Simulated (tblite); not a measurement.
# Frequency calculation, with input and output: C$_{5}$H$_{15}$AlS

System: C$_{5}$H$_{15}$AlS.
Method: GFN2-xTB harmonic vibrations, gas phase (tblite 0.8.0).

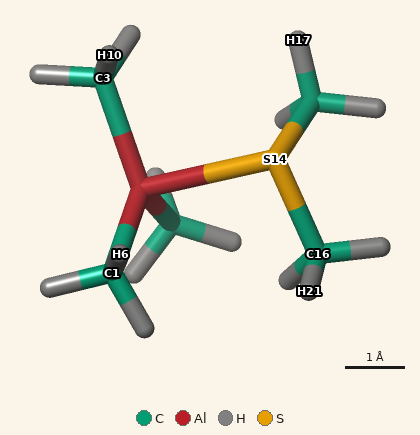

*The structure (stick view, seen at a tilt; atoms are numbered from 1 in the order of the input). Sticks mark near contacts.*

Bond lengths as drawn: Al–C 2.00 to 2.02 Å, Al–S 2.59 Å, C–H 1.08 to 1.10 Å and C–S 1.81 Å.

**Input**
```
{"job": {"kind": "ir", "xc": "GFN2-xTB", "basis": "xTB"}, "charge": 0, "multiplicity": 1}
C     -1.491360     1.293799     0.208076
Al     0.082386     0.088895     0.489274
C      1.946622     0.707825     0.100229
C     -0.244175    -1.900560     0.469779
H     -1.664176     1.441421    -0.863959
H     -1.349927     2.297453     0.626081
H     -2.441380     0.922018     0.609499
H      2.108431     0.786377    -0.980659
H      2.740048     0.045044     0.466215
H      2.163683     1.703357     0.505406
H      0.654042    -2.408765     0.096741
H     -1.009116    -2.070878    -0.298188
H     -0.574492    -2.476260     1.341152
S      0.266371     0.639297     3.012317
C      1.401623    -0.726164     3.373040
C     -1.316373    -0.124037     3.454269
H      2.405468    -0.322606     3.292034
H      1.266028    -1.526793     2.651127
H      1.226105    -1.076618     4.385873
H     -1.235958    -0.560366     4.445282
H     -2.053575     0.671705     3.461603
H     -1.588729    -0.873222     2.715932
```

The first line tells a small driver script what to run in tblite; the rest is the geometry in Å.

Launch command:
```bash
OMP_NUM_THREADS=1 python <driver script> task.json out
```

**Output**
```
mode    cm-1     km/mol
  1       8.6      0.54
  2      65.7      0.76
  3      94.8      0.18
  4      95.6      0.01
  5     102.6      0.14
  6     106.3      2.04
  7     116.6      0.83
  8     129.2      0.29
  9     140.4      0.60
 10     147.6      0.10
 11     157.3      0.74
 12     165.3      2.63
 13     168.3      0.55
 14     231.2     28.40
 15     266.4      0.16
 16     475.0      2.57
 17     486.3      2.17
 18     500.1      2.44
 19     506.6      3.94
 20     537.2     44.69
 21     547.0     43.01
 22     636.3    333.29
 23     667.6    277.23
 24     683.8    247.24
 25     714.7     10.04
 26     745.8     37.69
 27     892.1      1.55
 28     925.0      0.01
 29     959.2      5.14
 30    1004.8     30.06
 31    1308.6      0.28
 32    1314.9      2.47
 33    1335.1     14.93
 34    1336.9      7.65
 35    1347.8      4.78
 36    1427.2      9.42
 37    1435.3      1.36
 38    1440.1      0.08
 39    1447.3     11.84
 40    1468.5      2.93
 41    1473.5      1.57
 42    1481.0      0.22
 43    1484.0      0.40
 44    1487.3      1.84
 45    1492.7      0.82
 46    2899.2     31.05
 47    2906.8     31.94
 48    2907.9     68.56
 49    2911.3      8.10
 50    2911.7     74.77
 51    2916.9    157.67
 52    2926.6     38.83
 53    2931.3     32.43
 54    2932.4     58.16
 55    3015.5      2.31
 56    3019.7      1.82
 57    3034.7      6.91
 58    3036.9      4.15
 59    3061.6      1.46
 60    3064.1      3.28
ZPE 466.746  H(298)-E 509.184  G(298)-E 359.929 kJ/mol  S 500.60 J/(mol K)
```

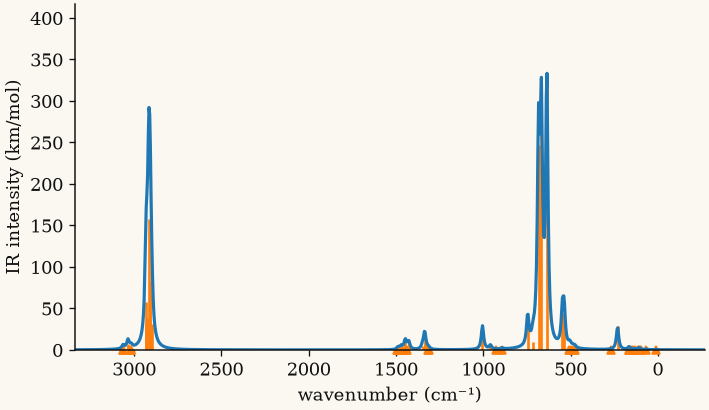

*Harmonic infrared spectrum, unscaled: sticks (degenerate modes added up, dark ones marked on the axis) with a Lorentzian envelope of 16 cm⁻¹ full width, scaled to the tallest stick.*

60 modes from 9 to 3064 cm⁻¹, none imaginary. The strongest line is at 636 cm⁻¹ (333 km/mol).

**Results in brief**

| quantity | value |
| --- | --- |
| outcome | converged |
| total energy | −615.6564 eV |
| zero-point energy | 111.5550 kcal/mol |
| hardware | 1 CPU thread, shared host |
| wall time | 1.2 s |
| peak memory | 0.42 GiB |

Hardware used: one thread of Arm Neoverse V1. The machine was shared with other jobs.
